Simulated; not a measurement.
Ta3Br: single-point calculation

- system: Ta3Br (Pm-3m, 4 atoms in the cell)
- method: DFT, r2SCAN, plane waves, PAW, no spin polarisation

The structure was made by swapping elements on the sites of another compound; it need not be a known phase. Figures and captions count atoms from 1; the log counts them from 0 in places.

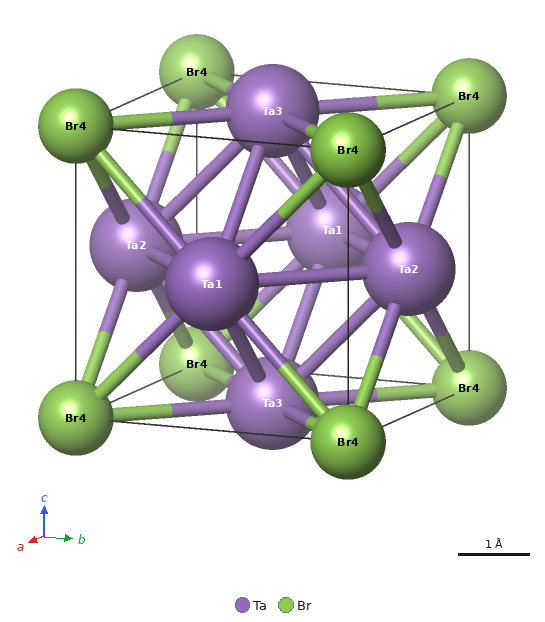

Fig. 1: The input geometry (ball-and-stick view of the cell of the calculation, seen slightly off an axis; atoms are numbered from 1 in the order of the input). Near neighbours in the crystal (not all of them lie inside the picture): Ta has 4 Br at 2.97 Å and 8 Ta at 2.97 Å; Br has 12 Ta at 2.97 Å.

Input:
```yaml
crystal:
  lattice:
    - [4.1971695436, 0.0, 0.0]
    - [0.0, 4.1971695436, 0.0]
    - [0.0, 0.0, 4.1971695436]
  atoms:
    - { symbol: Ta, position: [0.0, 0.5, 0.5] }
    - { symbol: Ta, position: [0.5, 0.0, 0.5] }
    - { symbol: Ta, position: [0.5, 0.5, 0.0] }
    - { symbol: Br, position: [0.0, 0.0, 0.0] }
basis:
  ecutwfc: 500
kpoints:
  mp_grid: { grid: [12, 12, 12] }
hamiltonian:
  xc: r2scan
scf:
  occupations: { method: gaussian, width: 0.1 }
  mixing: { algorithm: msr1, beta: 0.1, ndim: 2 }
  convergence: { dr2_threshold: 1.0e-08 }
output:
  forces: true
  eigenvalues: true
  stress: true
```

Launched with:
```bash
dft run input.yaml --threads 1 --pin off --max-ram 2560MiB --backend cpu --events-out ev --progress --plain --runs-dir out
```

Log:
```
Warning: output.stress: scf.convergence.dr2_threshold = 1e-8 eV is looser than the 4e-10 eV advised for a printed stress (1e-10 eV for each atom of the cell: 4). What an SCF threshold leaves in a stress goes as its square root, and in the free energy as the threshold itself, and one threshold admits the most on a small cell: of the crystals measured, under no hybrid functional and no lock of the moments, on runs that ended without the residual-converged pass, on stresses that held no estimate of that error, the worst erred by over 100 MPa in a component at 1e-7 eV an atom and by under 5 at 1e-10. Set scf.convergence.dr2_threshold to 4e-10 eV or tighter. The threshold is an SCF's pass mark: one that does not reach it within its budget of iterations ends unconverged, or closes short of it on a stop that the run arms, and scf.convergence.dr2_threshold's page says what that costs each kind of run
Engine: dft, aarch64-unknown-linux-gnu
Pseudopotentials: kind: paw
Pseudopotential: Ta, paw, valence charge 13, recommended cutoff 500 eV (meta_gga), Ta.paw
Pseudopotential: Br, paw, valence charge 7, recommended cutoff 500 eV (meta_gga), Br.paw
Functional definition: r2SCAN
  parameter k0 = 0.174
  parameter k1 = 0.065
  parameter a1 = 4.9479
  exchange = r2scan_x(k0 = k0, k1 = k1, a1 = a1)
  correlation = r2scan_c
Crystal: 4 atoms, lattice volume = 73.938 Å³
Basis set: ecut = 500 eV, 1863 PW (Γ), exchange–correlation on 128×128×128 points (64 copies of the dense FFT grid, shifted against one another)
Bands: 28, of which v1, the nominal top of the filled ones, is band 23 counted from 1 (22 counted from 0)
Symmetry: 48 space group operations
Space group: Pm-3m (ITA 221), of the structure as read, at distance tolerance 4.2e-5 Å
k-points: 84 of 1728
Non-local potential: Ta, projectors of the file, l = 0: 3, l = 1: 2, l = 2: 2, l = 3: 1
Non-local potential: Br, projectors of the file, l = 0: 2, l = 1: 2, l = 2: 2
PAW form: soft (Blöchl's): semilocal exchange-correlation on the pseudo side does not see the compensation charge
PAW frozen core: Ta, regenerated for the run's functional (the file was generated under x = pbe(κ = 0.804, μ = 0.2195149727645171), c = pbe(β = 0.06672455060314922))
PAW frozen core: Br, regenerated for the run's functional (the file was generated under x = pbe(κ = 0.804, μ = 0.2195149727645171), c = pbe(β = 0.06672455060314922))
PAW one-centre angular grid: Ta, 590 points (default); XC on 160 Gauss nodes
PAW one-centre angular grid: Br, 302 points (default); XC on 160 Gauss nodes
Initial density: superposition of atomic densities (neutral atoms: chi_scale 0, normalization atom), corrected by the library's trained network
Initial wavefunctions: pseudopotential atomic-orbital guess
Functional: x = r2scan, c = r2scan; τ floored in thin density (d = 2e-4 eV/Å³)
SCF iter   1: F=—  HF=-32622.235544 eV  |F-HF|=—  |Δ(HF+E_count)|=         —  Δρ=8.62e-3  dr2=3.52e-2  dr2_τ=5.74e-2  ethr=1.77e-3  ⟨swp⟩=6.3  Hψ=10052  notcnv=0
preconditioner: auto → Kerker (q_TF=auto, 2.521 Å⁻¹)  [metal: Δε(μ)=0.021 eV  Ē_g=6.689 eV  σ=0.100 eV  W_gap=0.12  n_scr=18 (ndim 2)  ℏωp=20.3 eV  f_vac=0.000  D(μ)=1.89/eV (n_scr^D=18)]
SCF iter   2: F=—  HF=-32622.305416 eV  |F-HF|=—  |Δ(HF+E_count)|=   6.99e-2  Δρ=8.26e-3  dr2=2.80e-2  dr2_τ=2.15e-3  ethr=7.66e-5  ⟨swp⟩=2.1  Hψ=3955  notcnv=0  defer=15
SCF iter   3: F=—  HF=-32622.315500 eV  |F-HF|=—  |Δ(HF+E_count)|=   1.01e-2  Δρ=3.02e-3  dr2=6.52e-3  dr2_τ=1.14e-3  ethr=6.10e-5  ⟨swp⟩=2.0  Hψ=2990  notcnv=0  defer=17
SCF iter   4: F=—  HF=-32622.315727 eV  |F-HF|=—  |Δ(HF+E_count)|=   2.27e-4  Δρ=1.16e-3  dr2=1.14e-3  dr2_τ=2.50e-5  ethr=1.42e-5  ⟨swp⟩=2.0  Hψ=3124  notcnv=0  defer=17
SCF iter   5: F=—  HF=-32622.315709 eV  |F-HF|=—  |Δ(HF+E_count)|=   1.89e-5  Δρ=5.15e-4  dr2=1.75e-4  dr2_τ=5.53e-6  ethr=2.49e-6  ⟨swp⟩=2.0  Hψ=2779  notcnv=0  defer=17
SCF iter   6: F=—  HF=-32622.315745 eV  |F-HF|=—  |Δ(HF+E_count)|=   3.67e-5  Δρ=1.53e-4  dr2=1.14e-5  dr2_τ=6.07e-7  ethr=3.81e-7  ⟨swp⟩=2.1  Hψ=3175  notcnv=0  defer=17
SCF iter   7: F=—  HF=-32622.315754 eV  |F-HF|=—  |Δ(HF+E_count)|=   9.19e-6  Δρ=4.74e-5  dr2=1.12e-6  dr2_τ=5.17e-8  ethr=2.48e-8  ⟨swp⟩=2.0  Hψ=3258  notcnv=0  defer=17
SCF iter   8: F=—  HF=-32622.315757 eV  |F-HF|=—  |Δ(HF+E_count)|=   2.57e-6  Δρ=1.23e-5  dr2=9.33e-8  dr2_τ=3.12e-9  ethr=2.43e-9  ⟨swp⟩=2.4  Hψ=3657  notcnv=0  defer=23
SCF iter   9: F=—  HF=-32622.315757 eV  |F-HF|=—  |Δ(HF+E_count)|=   4.35e-8  Δρ=4.12e-6  dr2=1.18e-8  dr2_τ=3.62e-10  ethr=2.03e-10  ⟨swp⟩=2.0  Hψ=3148  notcnv=0  defer=24
SCF iter  10: F=-32622.315757 eV  HF=-32622.315757 eV  |F-HF|=5.35e-10  |Δ(HF+E_count)|=   3.84e-9  Δρ=1.38e-6  dr2=1.62e-9  dr2_τ=1.90e-11  ethr=2.17e-11  ⟨swp⟩=7.6  Hψ=8404  notcnv=0
SCF 1 converged in 10 iterations: F = -32622.315757 eV  dr2 = 1.62e-9
  greatest PAW one-centre occupation: 0.998 electrons in one spin orbital (limit 2), on the Ta atom at site 0 (counted from 0), in its partial waves of l = 0
```

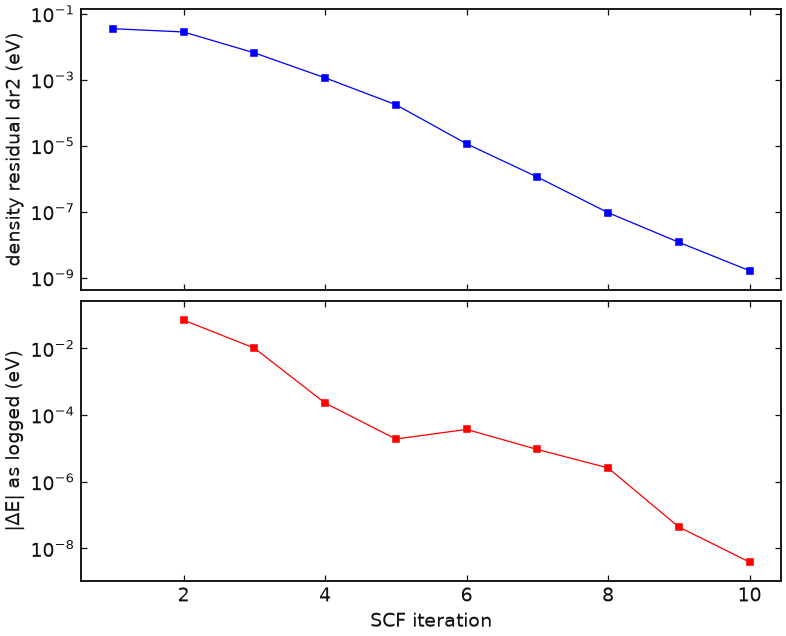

Fig. 2: Convergence of the self-consistent field: density residual dr2 and size of the energy change against the SCF iteration. The residual falls at every step.

```
SCF converged after 10 iterations
Free energy (F): -32622.315757 eV
Harris-Foulkes:  -32622.315757 eV  (|F-HF|=5.35e-10)
Internal energy: -32622.305772 eV  (E = F + TS)
E sigma→0 (E₀):  -32622.310765 eV
Entropy (-TS):   -0.009985 eV (-2.496 meV/atom)
Fermi energy:    17.357966 eV
--- Per-component energies (eV) ---
  E_band       = -380.497673
  E_kinetic    = 1233.485360
  E_local      = -1988.060759  (includes V_loc(G=0)·N_el)
  E_nonlocal   = 116.697326
  E_hartree    = 684.193639
  E_xc         = -861.393395
  E_vxc        = -778.232999  (∫ρ·V_xc dr)
  E_paw        = -27539.853019  (= ΣΔE_a)
  E_vpaw       = -372.314533  (= ΣTr[D̂ρ^β])
  E_aug_tail   = 0.000240  (compensation charges beyond the density's cutoff)
  E_vtau       = 39.540824  (kinetic-family band-sum trace: ∫τ·v_τ [+ j·A + Jᵃ·Aᵃ] dr)
  E_ewald      = -4264.948129
  E_core_change = -2.427035  (= ΣΔE_core)
  E_smearing   = -0.009985  (= −TS)
  E_closure    = 0.000000  (closes the sum)
  Σ components = -32622.315757   (vs F -32622.315757, Δ=0.00e0)
--- Forces (eV/Å), atoms counted from 1 ---
  atom   1  Ta     0.00000000     0.00000000     0.00000000
  atom   2  Ta     0.00000000    -0.00000000     0.00000000
  atom   3  Ta    -0.00000000     0.00000000    -0.00000000
  atom   4  Br    -0.00000000     0.00000000    -0.00000000
  max |Σ_I F_I| component: 2.72e-29 eV/Å
--- Stress (GPa, compression-positive) ---
       -0.001395       0.000000      -0.000000
        0.000000      -0.001395       0.000000
        0.000000       0.000000      -0.001395
  P = ⅓ Tr σ = -0.0014 GPa (-0.014 kbar)
--- Band table (eV; the first three rows and the last of 84) ---
  k-point 0: bands = ["-52.5734", "-52.4680", "-52.4680", "-18.7970", "-18.7970", "-18.7970", "-18.3951", "-18.3951", "-18.3951", "-17.9905", "-17.9905", "-17.9905", "-2.0931", "10.5485", "10.6936", "10.6936", "10.6936", "13.1915", "13.1915", "14.0447", "14.0447", "14.0447", "15.0034", "18.7796", "18.7796", "18.7796", "21.4809", "21.4809"]
  k-point 1: bands = ["-52.5718", "-52.4696", "-52.4680", "-18.7896", "-18.7896", "-18.7867", "-18.3975", "-18.3975", "-18.3962", "-18.0048", "-17.9961", "-17.9961", "-2.0724", "10.1024", "10.6375", "10.6375", "10.9706", "13.2824", "13.4277", "14.0819", "14.1633", "14.1633", "15.1637", "18.6818", "18.8654", "18.8654", "21.3305", "21.4878"]
  k-point 2: bands = ["-52.5672", "-52.4742", "-52.4680", "-18.7685", "-18.7685", "-18.7566", "-18.4051", "-18.4051", "-18.3993", "-18.0456", "-18.0113", "-18.0113", "-2.0151", "9.4626", "10.4969", "10.4969", "11.3118", "13.5486", "13.9147", "14.1897", "14.4923", "14.4923", "15.6179", "18.4151", "19.1139", "19.1139", "20.8562", "21.1366"]
  k-point 83: bands = ["-52.5026", "-52.5026", "-52.5026", "-18.9303", "-18.8107", "-18.8107", "-18.8107", "-18.1375", "-18.1375", "-18.1375", "-17.9386", "-17.9386", "-1.7636", "9.8717", "9.8717", "9.8717", "12.6523", "12.6523", "12.6523", "16.6256", "16.8994", "16.8994", "16.8994", "17.5612", "18.5944", "18.5944", "18.5944", "19.7281"]
```

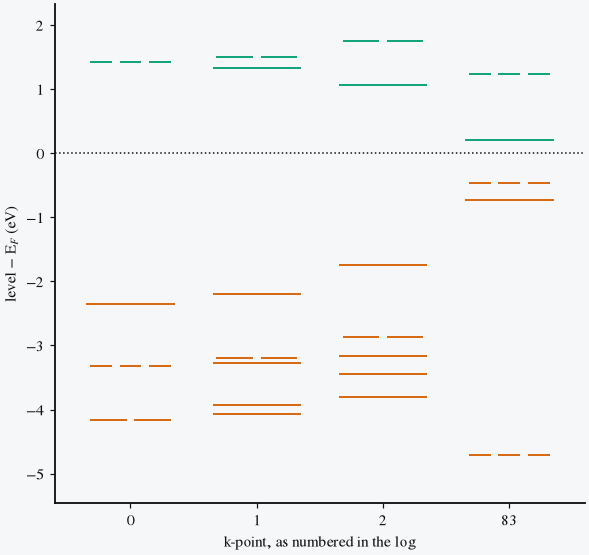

Fig. 3: Kohn–Sham levels near the Fermi level (dotted) at the few k-points that the log prints; levels within 0.02 eV of each other stand side by side. The system is metallic on the full mesh.

Results in brief:

| quantity | value |
| --- | --- |
| outcome | converged |
| space group (tolerance 0.01 Å) | Pm-3m (221) |
| electrons treated | 46 |
| free energy | −32622.3158 eV |
| Fermi energy | 17.358 eV |
| gap on the k-point mesh | none (metallic) |
| pressure | 0.00 GPa |
| largest force (length of the vector) | under 0.001 eV/Å |
| hardware | 1 thread of Arm Neoverse V1, 24 GiB of memory available, shared host |
| wall time | 24 s |
| peak memory | 0.57 GiB |

Settings chosen away from the usual ones: scf.mixing.algorithm set to msr1; scf.mixing.beta set to 0.1; scf.mixing.ndim set to 2; scf.convergence.dr2_threshold set to 1e-08. The program warns: the SCF threshold is looser than advised for the printed stress. Spin–orbit coupling is left out, which matters for Ta.
